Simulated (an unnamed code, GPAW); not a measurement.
# A 2-layer slab of W(100): work function by functional and basis

Wanted: work functions and dipole of a 2-layer slab of W(100), with the cost of each level.

Calculated with GPAW 26.7.0 and the unnamed code; GPAW, PAW setups; slab in vacuum, in the first sound run; inputs show where later runs differ.

**1. Starting point**

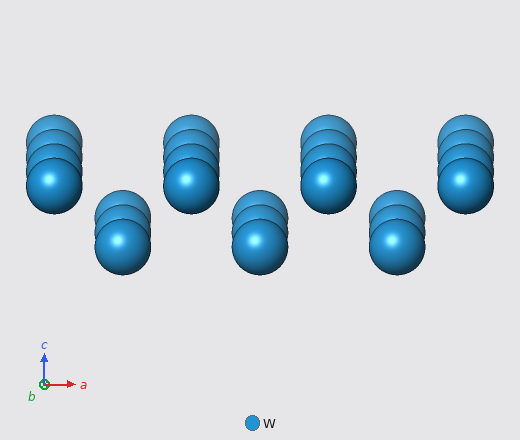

The starting structure, seen nearly edge on (tungsten blue). 3×3×1 cells are drawn. Some periodic images of atoms are drawn too.

The cell holds 2 atoms: 2 W. Its edges and angles: a = 3.160 Å, b = 3.160 Å, c = 15.580 Å, α = 90.0°, β = 90.0°, γ = 90.0°. Vacuum lies along c.

**2. Relaxing the atoms**

Forces are removed first; all later runs use this geometry. The lowest 1 atoms are held at bulk positions and keep their forces.

Input file run.py:

```python
import json
import numpy as np
from ase import Atoms
from ase.constraints import FixAtoms
from ase.optimize import BFGS
from gpaw import GPAW, PW

slab = Atoms(
    ['W', 'W'],
    positions=[
        [1.58000, 1.58000, 7.00000],
        [0.00000, 0.00000, 8.58000]],
    cell=[[3.16, 0.0, 0.0], [0.0, 3.16, 0.0], [0.0, 0.0, 15.58]],
    pbc=[True, True, False])

slab.calc = GPAW(mode=PW(400), xc='PBE', kpts={'size': (10, 10, 1), 'gamma': True},
                 occupations={'name': 'fermi-dirac', 'width': 0.1}, nbands='140%',
                 convergence={'density': 0.0001}, maxiter=200,
                 poissonsolver={'dipolelayer': 'xy'},
                 symmetry={'tolerance': 1e-3, 'extra_ids': [1, 0]}, txt='slab.txt')
result = {}
slab.set_constraint(FixAtoms([0]))
path = []
opt = BFGS(slab, maxstep=0.2)
opt.attach(lambda: path.append((slab.get_potential_energy(), slab.positions.tolist(), slab.get_forces().tolist())))
result['relaxed'] = bool(opt.run(fmax=0.05, steps=30))
result['path'] = path
energy = slab.get_potential_energy()
fermi = slab.calc.get_fermi_level()
v = slab.calc.get_electrostatic_potential().mean((0, 1)) - fermi
n = slab.calc.get_pseudo_density().mean((0, 1))
L = slab.cell[2, 2]
z = np.arange(len(v)) * L / len(v)
low, high = slab.positions[:, 2].min(), slab.positions[:, 2].max()
below, above = np.interp([low - 4.8, high + 4.8], z, v)
slopes = [np.interp(x, z, np.gradient(v, z)) for x in (low - 4.8, high + 4.8)]
eps = np.array([[slab.calc.get_eigenvalues(k, s) for k in range(len(slab.calc.get_ibz_k_points()))]
                for s in range(slab.calc.get_number_of_spins())]) - fermi
top, bottom = eps[eps < 0].max(), eps[eps > 0].min()
dipole = slab.get_dipole_moment()[2]
print(f'energy {energy:.4f} eV, Fermi level {fermi:.4f} eV, dipole {dipole:.5f} e A')
print(f'potential 4.8 A off the faces, from the Fermi level: lower {below:.4f} eV, upper {above:.4f} eV')
print(f'slope of the potential there: lower {slopes[0]:.5f}, upper {slopes[1]:.5f} eV/A')
print(f'nearest levels on the mesh: {top:.4f} and {bottom:.4f} eV')
print('magnetic moment', round(slab.get_magnetic_moment(), 3))
result.update(energy=energy, fermi=fermi, dipole=dipole, below=below, above=above, slopes=slopes, edges=[top, bottom],
              z=z.tolist(), v=v.tolist(), n=n.tolist(), positions=slab.positions.tolist(),
              forces=slab.get_forces(apply_constraint=False).tolist(), moments=slab.get_magnetic_moments().tolist())
json.dump(result, open('result.json', 'w'))
```

Run with:

```console
OMP_NUM_THREADS=1 OPENBLAS_NUM_THREADS=2 python run.py
```

Output:

```text
Step          Energy          fmax
BFGS:    0      -18.221982        3.299235
BFGS:    1      -18.370827        3.006254
BFGS:    2      -18.803788        1.208295
BFGS:    3      -18.894525        0.111817
BFGS:    4      -18.895040        0.039875
energy -18.8589 eV, Fermi level -0.3942 eV, dipole 0.00000 e A
potential 4.8 A off the faces, from the Fermi level: lower 4.2756 eV, upper 4.2759 eV
slope of the potential there: lower -0.00209, upper 0.00207 eV/A
nearest levels on the mesh: -0.1192 and 0.0430 eV
magnetic moment 0.0
```

Elapsed: 50 s, on 2 threads of Intel Xeon 6975P-C (Granite Rapids), shared host; peak memory 0.18 GiB.

The steps of the relaxation:

| step | energy less that of the first step (eV) | largest force (eV/Å) |
| --- | --- | --- |
| 1 | 0.0000 | 3.2992 |
| 2 | -0.1512 | 3.0063 |
| 3 | -0.5899 | 1.2083 |
| 4 | -0.7045 | 0.1118 |
| 5 | -0.7087 | 0.0399 |

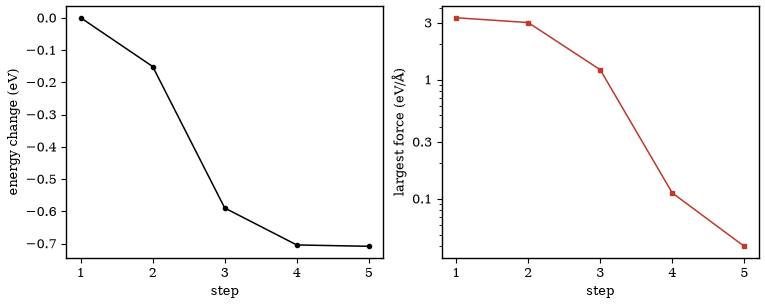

Energy and largest force along the relaxation.

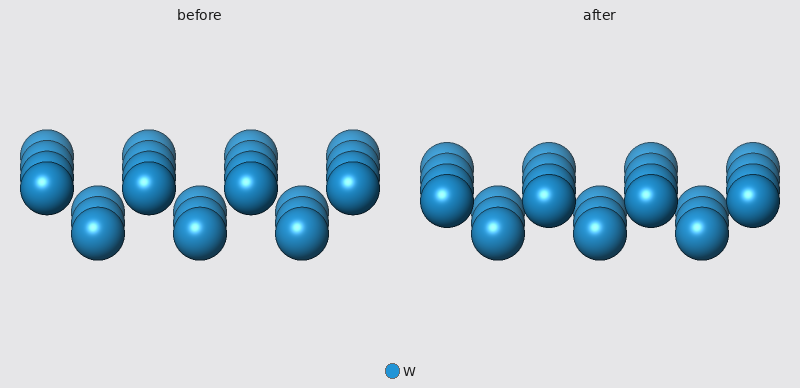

The structure before and after the relaxation, drawn at the same scale.

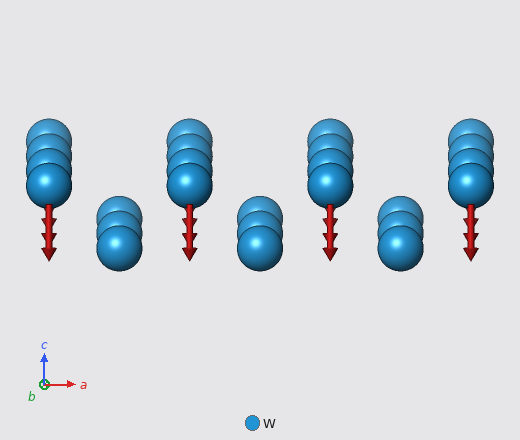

Displacements in the relaxation, exaggerated; the longest in the cell stands for 0.40 Å. 3×3×1 cells are drawn. Some periodic images of atoms are drawn too.

The atoms that moved most (Å):

| atom | dx | dy | dz | length |
| --- | --- | --- | --- | --- |
| W2 | 0.000 | 0.000 | -0.395 | 0.395 |

Final coordinates:

```
W
1.0
     3.16000    0.00000    0.00000
     0.00000    3.16000    0.00000
     0.00000    0.00000   15.58000
W
2
Direct
  0.50000 0.50000 0.44929
  0.00000 0.00000 0.52534
```

Numbers from this step:

- dipole along the normal: 2.48e-6 e·Å
- levels nearest the Fermi level on the mesh: -0.1192, 0.04296 eV from the Fermi level
- upper work function: 4.276 eV
- lower work function: 4.276 eV

Electrostatic potential energy of an electron (without an applied field's), less the Fermi level, planar mean against z:

| z (Å) | electrostatic potential energy of an electron (without an applied field's), less the Fermi level, planar mean (eV) |
| --- | --- |
| 0 | 4.28 |
| 1 | 4.28 |
| 2 | 4.28 |
| 3 | 4.27 |
| 4 | 4.23 |
| 5 | 3.80 |
| 6 | -0.241 |
| 7 | -20.9 |
| 8 | -20.5 |
| 9 | -2.63 |
| 10 | 3.56 |
| 11 | 4.20 |
| 12 | 4.27 |
| 13 | 4.28 |
| 14 | 4.28 |
| 15 | 4.28 |

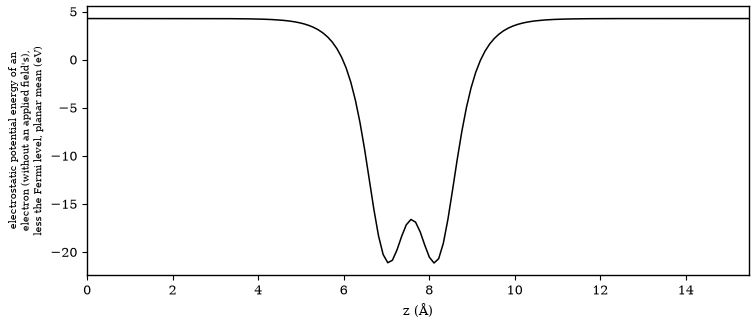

Electrostatic potential energy of an electron (without an applied field's), less the Fermi level, planar mean against z.

Pseudo valence density, planar mean against z:

| z (Å) | pseudo valence density, planar mean (e/Å³) |
| --- | --- |
| 2 | 1.7e-5 |
| 4 | 0.00142 |
| 6 | 0.146 |
| 8 | 1.29 |
| 10 | 0.0202 |
| 12 | 2.3e-4 |
| 14 | 2.7e-6 |

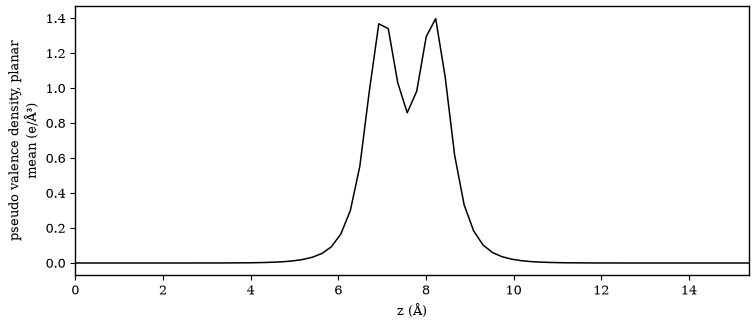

Pseudo valence density, planar mean, plotted against z.

The relaxation lowered the energy of the cell by 0.709 eV (energies extrapolated to zero smearing; the optimiser's log prints free energies). The largest force left on a free atom is 0.040 eV/Å.

**3. The slab's potential**

With the geometry fixed, the planar mean of the potential gives the vacuum level on each side.

run.py, as its differences from that of step 2:

```diff
@@ -3,4 +3,2 @@
 from ase import Atoms
-from ase.constraints import FixAtoms
-from ase.optimize import BFGS
 from gpaw import GPAW, PW
@@ -11,3 +9,3 @@
         [1.58000, 1.58000, 7.00000],
-        [0.00000, 0.00000, 8.58000]],
+        [-0.00000, 0.00000, 8.18475]],
     cell=[[3.16, 0.0, 0.0], [0.0, 3.16, 0.0], [0.0, 0.0, 15.58]],
@@ -17,12 +15,6 @@
                  occupations={'name': 'fermi-dirac', 'width': 0.1}, nbands='140%',
-                 convergence={'density': 0.0001}, maxiter=200,
+                 convergence={'density': 1e-05}, maxiter=200,
                  poissonsolver={'dipolelayer': 'xy'},
-                 symmetry={'tolerance': 1e-3, 'extra_ids': [1, 0]}, txt='slab.txt')
+                 symmetry={'tolerance': 1e-3}, txt='slab.txt')
 result = {}
-slab.set_constraint(FixAtoms([0]))
-path = []
-opt = BFGS(slab, maxstep=0.2)
-opt.attach(lambda: path.append((slab.get_potential_energy(), slab.positions.tolist(), slab.get_forces().tolist())))
-result['relaxed'] = bool(opt.run(fmax=0.05, steps=30))
-result['path'] = path
 energy = slab.get_potential_energy()
```

Output:

```text
energy -18.8589 eV, Fermi level -0.3941 eV, dipole 0.00003 e A
potential 4.8 A off the faces, from the Fermi level: lower 4.2757 eV, upper 4.2757 eV
slope of the potential there: lower -0.00209, upper 0.00207 eV/A
nearest levels on the mesh: -0.1192 and 0.0429 eV
magnetic moment 0.0
```

Elapsed: 12 s, on 2 threads; peak memory 0.18 GiB.

This step gave:

- dipole along the normal: 2.53e-5 e·Å
- levels nearest the Fermi level on the mesh: -0.1192, 0.04295 eV from the Fermi level

Electrostatic potential energy of an electron (without an applied field's), less the Fermi level, planar mean against z:

| z (Å) | electrostatic potential energy of an electron (without an applied field's), less the Fermi level, planar mean (eV) |
| --- | --- |
| 0 | 4.28 |
| 2 | 4.28 |
| 4 | 4.23 |
| 6 | -0.241 |
| 8 | -20.5 |
| 10 | 3.56 |
| 12 | 4.27 |
| 14 | 4.28 |

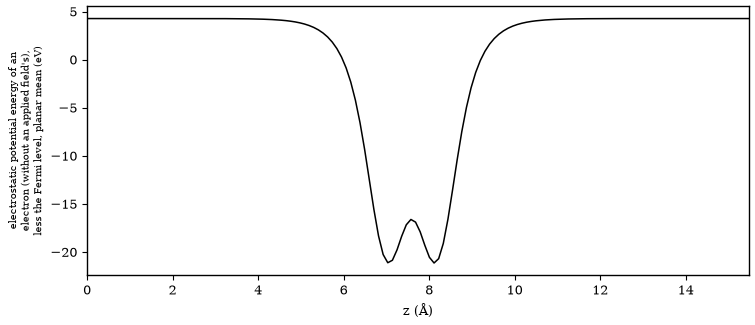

Electrostatic potential energy of an electron (without an applied field's), less the Fermi level, planar mean against z.

Pseudo valence density, planar mean against z:

| z (Å) | pseudo valence density, planar mean (e/Å³) |
| --- | --- |
| 2 | 1.7e-5 |
| 3 | 1.5e-4 |
| 4 | 0.00142 |
| 5 | 0.0132 |
| 6 | 0.146 |
| 7 | 1.36 |
| 8 | 1.29 |
| 9 | 0.244 |
| 10 | 0.0202 |
| 11 | 0.00212 |
| 12 | 2.3e-4 |
| 13 | 2.5e-5 |

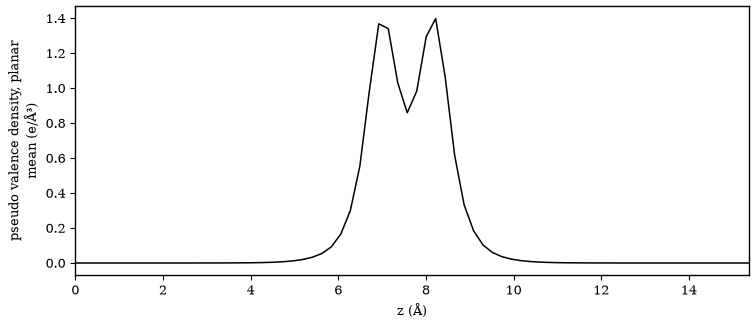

Pseudo valence density, planar mean against z.

The potential is flat to 0.002 eV/Å where it is read, so the vacuum is wide enough.

**4. Self-consistent run: xc = "revPBE"**

The same geometry under revPBE, to see how far the functional moves the levels against the vacuum.

run.py, as its differences from that of step 3:

```diff
@@ -13,3 +13,3 @@
 
-slab.calc = GPAW(mode=PW(400), xc='PBE', kpts={'size': (10, 10, 1), 'gamma': True},
+slab.calc = GPAW(mode=PW(400), xc='revPBE', kpts={'size': (10, 10, 1), 'gamma': True},
                  occupations={'name': 'fermi-dirac', 'width': 0.1}, nbands='140%',
```

Output:

```text
energy -18.1172 eV, Fermi level -0.2742 eV, dipole 0.00002 e A
potential 4.8 A off the faces, from the Fermi level: lower 4.1355 eV, upper 4.1356 eV
slope of the potential there: lower -0.00229, upper 0.00228 eV/A
nearest levels on the mesh: -0.1273 and 0.0394 eV
magnetic moment 0.0
```

Run time: 11 s. Hardware: 2 threads; peak memory 0.18 GiB.

This step gave:

- dipole along the normal: 2.41e-5 e·Å
- levels nearest the Fermi level on the mesh: -0.1273, 0.03941 eV from the Fermi level
- upper work function: 4.136 eV
- lower work function: 4.136 eV

Table of electrostatic potential energy of an electron (without an applied field's), less the Fermi level, planar mean by z:

| z (Å) | electrostatic potential energy of an electron (without an applied field's), less the Fermi level, planar mean (eV) |
| --- | --- |
| 0 | 4.14 |
| 1 | 4.14 |
| 2 | 4.14 |
| 3 | 4.13 |
| 4 | 4.09 |
| 5 | 3.67 |
| 6 | -0.326 |
| 7 | -20.9 |
| 8 | -20.5 |
| 9 | -2.71 |
| 10 | 3.44 |
| 11 | 4.06 |
| 12 | 4.13 |
| 13 | 4.14 |
| 14 | 4.14 |
| 15 | 4.14 |

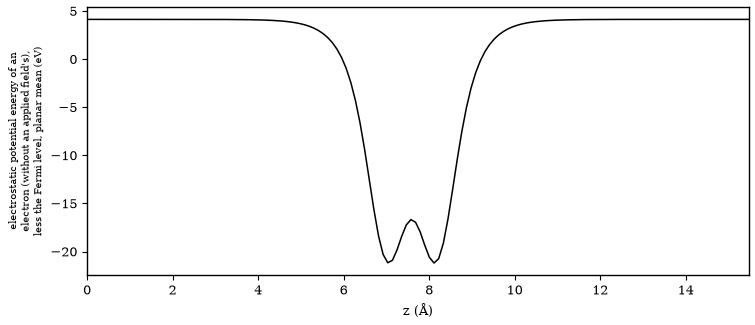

Electrostatic potential energy of an electron (without an applied field's), less the Fermi level, planar mean against z.

Pseudo valence density, planar mean against z:

| z (Å) | pseudo valence density, planar mean (e/Å³) |
| --- | --- |
| 2 | 1.8e-5 |
| 4 | 0.00138 |
| 6 | 0.146 |
| 8 | 1.29 |
| 10 | 0.0199 |
| 12 | 2.3e-4 |
| 14 | 3.1e-6 |

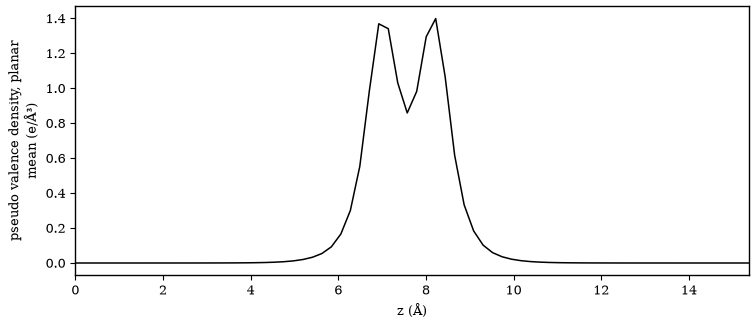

Pseudo valence density, planar mean, plotted against z.

Force by atom:

| atom | x (eV/Å) | y (eV/Å) | z (eV/Å) | size |
| --- | --- | --- | --- | --- |
| W1 | 0.000 | 0.000 | -0.236 | 0.236 |
| W2 | 0.000 | 0.000 | 0.236 | 0.236 |

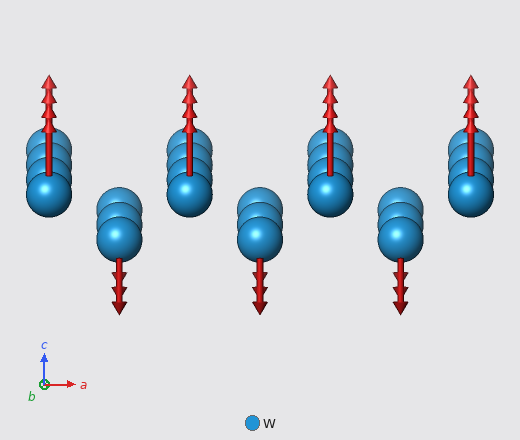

Force as arrows, the longest 0.236 eV/Å. 3×3×1 cells are drawn. Some periodic images of atoms are drawn too.

The upper face's work function is 4.136 eV, against 4.276 eV in the first plane-wave PBE run at this geometry.

**5. Self-consistent run: xc = "RPBE"**

The same geometry under RPBE, to see how far the functional moves the levels against the vacuum.

run.py, as its differences from that of step 4:

```diff
@@ -13,3 +13,3 @@
 
-slab.calc = GPAW(mode=PW(400), xc='revPBE', kpts={'size': (10, 10, 1), 'gamma': True},
+slab.calc = GPAW(mode=PW(400), xc='RPBE', kpts={'size': (10, 10, 1), 'gamma': True},
                  occupations={'name': 'fermi-dirac', 'width': 0.1}, nbands='140%',
```

Output:

```text
energy -17.9532 eV, Fermi level -0.2502 eV, dipole 0.00002 e A
potential 4.8 A off the faces, from the Fermi level: lower 4.1155 eV, upper 4.1156 eV
slope of the potential there: lower -0.00249, upper 0.00247 eV/A
nearest levels on the mesh: -0.1287 and 0.0391 eV
magnetic moment 0.0
```

It took 11 s on 2 threads; peak memory 0.18 GiB.

This step gave:

```
dipole along the normal                    : 2.47e-5 e·Å
levels nearest the Fermi level on the mesh : -0.1287, 0.03905 eV from the Fermi level
upper work function                        : 4.116 eV
lower work function                        : 4.116 eV
```

The electrostatic potential energy of an electron (without an applied field's), less the Fermi level, planar mean by z:

| z (Å) | electrostatic potential energy of an electron (without an applied field's), less the Fermi level, planar mean (eV) |
| --- | --- |
| 0 | 4.12 |
| 1 | 4.12 |
| 2 | 4.12 |
| 3 | 4.11 |
| 4 | 4.06 |
| 5 | 3.64 |
| 6 | -0.357 |
| 7 | -20.9 |
| 8 | -20.6 |
| 9 | -2.74 |
| 10 | 3.40 |
| 11 | 4.03 |
| 12 | 4.11 |
| 13 | 4.12 |
| 14 | 4.12 |
| 15 | 4.12 |

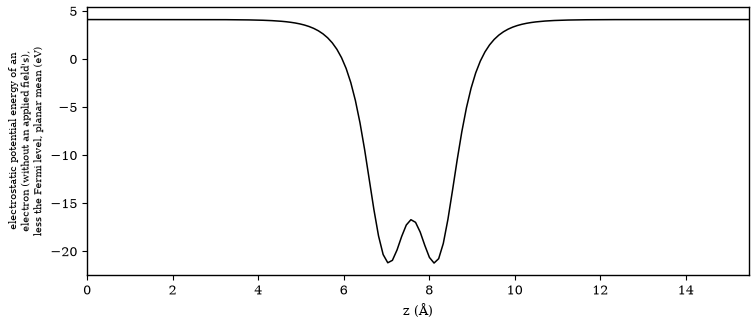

Electrostatic potential energy of an electron (without an applied field's), less the Fermi level, planar mean, plotted against z.

The upper face's work function is 4.116 eV, against 4.276 eV in the first plane-wave PBE run at this geometry.

**6. OptPBE vdW: xc = "optPBE-vdW"**

The same geometry under optPBE-vdW, to see how far the functional moves the levels against the vacuum (the van der Waals functionals take revPBE setups).

run.py, as its differences from that of step 5:

```diff
@@ -13,3 +13,3 @@
 
-slab.calc = GPAW(mode=PW(400), xc='RPBE', kpts={'size': (10, 10, 1), 'gamma': True},
+slab.calc = GPAW(mode=PW(400), xc='optPBE-vdW', kpts={'size': (10, 10, 1), 'gamma': True},
                  occupations={'name': 'fermi-dirac', 'width': 0.1}, nbands='140%',
```

Output:

```text
energy -52.2153 eV, Fermi level -0.5616 eV, dipole 0.00002 e A
potential 4.8 A off the faces, from the Fermi level: lower 4.5087 eV, upper 4.5087 eV
slope of the potential there: lower -0.00355, upper 0.00354 eV/A
nearest levels on the mesh: -0.0981 and 0.0447 eV
magnetic moment 0.0
```

Run time: 17 s. Hardware: 2 threads; peak memory 0.27 GiB.

Numbers from this step:

```yaml
dipole_along_the_normal: 2.44e-5 e·Å
levels_nearest_the_fermi_level_on_the_mesh: -0.09806, 0.04467 eV from the Fermi level
upper_work_function: 4.509 eV
lower_work_function: 4.509 eV
```

The upper face's work function is 4.509 eV, against 4.276 eV in the first plane-wave PBE run at this geometry.

**7. Real-space grid: mode = "fd"**

A real-space grid is a second complete basis, so it checks the plane-wave result.

run.py, as its differences from that of step 6:

```diff
@@ -3,3 +3,3 @@
 from ase import Atoms
-from gpaw import GPAW, PW
+from gpaw import GPAW
 
@@ -13,3 +13,3 @@
 
-slab.calc = GPAW(mode=PW(400), xc='optPBE-vdW', kpts={'size': (10, 10, 1), 'gamma': True},
+slab.calc = GPAW(mode='fd', h=0.18, xc='PBE', kpts={'size': (10, 10, 1), 'gamma': True},
                  occupations={'name': 'fermi-dirac', 'width': 0.1}, nbands='140%',
```

Output:

```text
energy -18.9058 eV, Fermi level -4.2761 eV, dipole -0.00002 e A
potential 4.8 A off the faces, from the Fermi level: lower 4.2751 eV, upper 4.2755 eV
slope of the potential there: lower -0.00193, upper 0.00202 eV/A
nearest levels on the mesh: -0.1182 and 0.0426 eV
magnetic moment 0.0
```

Run time: 50 s. Hardware: 2 threads; peak memory 0.41 GiB.

This step gave:

- dipole along the normal: -2.27e-5 e·Å
- levels nearest the Fermi level on the mesh: -0.1182, 0.04255 eV from the Fermi level
- upper work function: 4.275 eV
- lower work function: 4.275 eV

The upper face's work function is 4.275 eV, against 4.276 eV in the first plane-wave PBE run at this geometry.

**8. Atomic orbitals: mode = "lcao"**

Atom-centred orbitals end a few angstrom from the surface, which tests how much the density's tail matters.

run.py, as its differences from that of step 7:

```diff
@@ -13,4 +13,4 @@
 
-slab.calc = GPAW(mode='fd', h=0.18, xc='PBE', kpts={'size': (10, 10, 1), 'gamma': True},
-                 occupations={'name': 'fermi-dirac', 'width': 0.1}, nbands='140%',
+slab.calc = GPAW(mode='lcao', basis='dzp', h=0.18, xc='PBE', kpts={'size': (10, 10, 1), 'gamma': True},
+                 occupations={'name': 'fermi-dirac', 'width': 0.1}, nbands='120%',
                  convergence={'density': 1e-05}, maxiter=200,
```

Output:

```text
energy -18.0650 eV, Fermi level -4.2317 eV, dipole -0.00000 e A
potential 4.8 A off the faces, from the Fermi level: lower 4.2316 eV, upper 4.2316 eV
slope of the potential there: lower -0.00051, upper 0.00051 eV/A
nearest levels on the mesh: -0.1059 and 0.0516 eV
magnetic moment 0.0
```

Wall time 2 min (2 threads); peak memory 0.24 GiB.

This step gave:

```yaml
dipole_along_the_normal: -2.10e-6 e·Å
levels_nearest_the_fermi_level_on_the_mesh: -0.1059, 0.05163 eV from the Fermi level
upper_work_function: 4.232 eV
lower_work_function: 4.232 eV
```

The upper face's work function is 4.232 eV, against 4.276 eV in the first plane-wave PBE run at this geometry.

(Continued in part 2 of 2.)

[Logs are printed without paths, hosts, clocks, repeated set-up lines and the standing remarks that a program may print on its own settings, such as how far it seeks lower states.]

[Hosts, paths, dates, database ids (printed as entryN), source tags and the programs' standing remarks are cut or masked in the printed files.]
